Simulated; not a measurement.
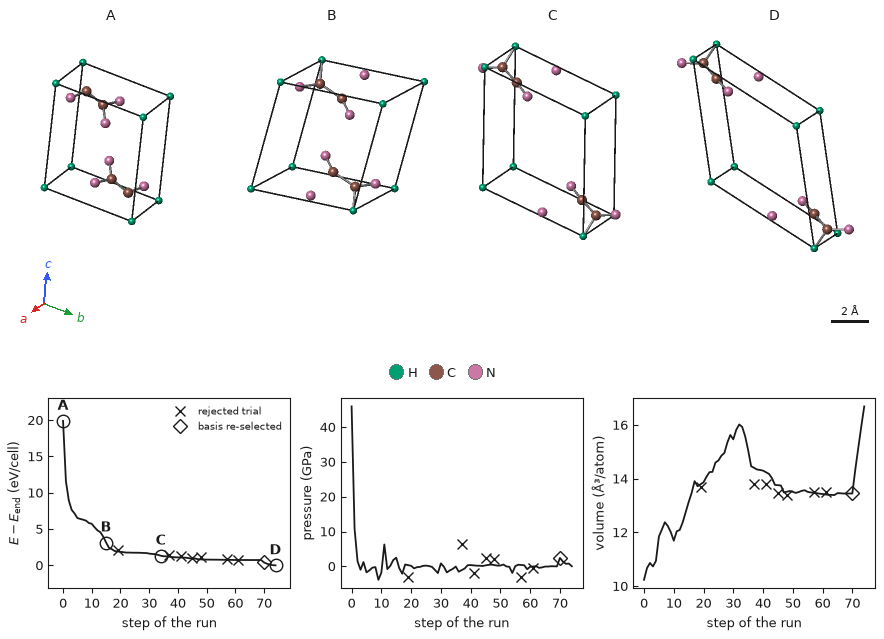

Frames of a relaxation of crystalline HC$_{4}$N$_{6}$ (a generated structure, set up in P-1), marked on the history of the run. The picture is a ball-and-stick view of the cell of the calculation, seen slightly off an axis.

The start is a swapped structure.

Theory: DFT, PAW plane waves, r2SCAN. (plane-wave cutoff 500 eV; k-point mesh 5 × 4 × 4; occupations fermi dirac; smearing width 0.019 eV; mesh shifted by (0.5, 0, 0); no spin polarisation; cell and atoms relaxed; force threshold 0.03 eV/Å; at most 80 steps)

What happens along the run?

The run was cut off at its time limit before the relaxation converged, so the last structure is only a point on the way. The largest moves relative to the cell, 2.86 Å, are those of N atoms. Largest moves by element: N 2.86 Å, C 2.28 Å. H stays in place. The volume changes by +63.1 %, with a 4.494 → 5.694 Å (+26.7 %), b 5.198 → 6.825 Å (+31.3 %), c 5.798 → 6.846 Å (+18.1 %), α 104.6° → 130.7°, β 109.3° → 97.8°, γ 107.2° → 102.1°. Near-neighbour distances that change, for instance: N–N 4.848 → 1.451 Å, C–N 1.202 → 2.977 Å, N–N 2.554 → 1.100 Å, N–N 1.945 → 3.115 Å. New near contacts form: C–H (1.81 → 1.36 Å), N–N (2.55 → 1.10 Å), N–N (4.85 → 1.45 Å). Near contacts open: C–N (1.20 → 2.98 Å). Among the angles between lasting bonds that change: C–C–N 125.4° → 176.1°, N–C–C 116.2° → 131.0°. The space group stays P-1 (No. 2). Over 66 accepted moves (74 points after the start) the energy falls by 19.904 eV per cell of the calculation. Largest force component: 20 eV/Å at the start, 0.99 eV/Å at the end. Pressure: 45.94 GPa at the start and 0.03 GPa at the end. The line search rejected the trial steps at points 19, 37, 41, 45, 48, 57, 61 of the run, counted from 0. The SCF was repeated once at an unchanged geometry on a basis and grid sized afresh for the cell, which shifted the energy by 0.333 eV per cell of the calculation at most. The run took about 100 core-minutes on a shared host. Energy changes below include the shifts from bases selected anew. From step 0 to 15: N atoms move most (1.08 Å), volume +28.3 %, energy −16.758 eV per cell of the calculation. From step 15 to 34: N atoms move most (2.00 Å), volume +18.6 %, energy −1.815 eV per cell of the calculation. From step 34 to 74: N atoms move most (0.75 Å), volume +7.2 %, energy −1.331 eV per cell of the calculation.
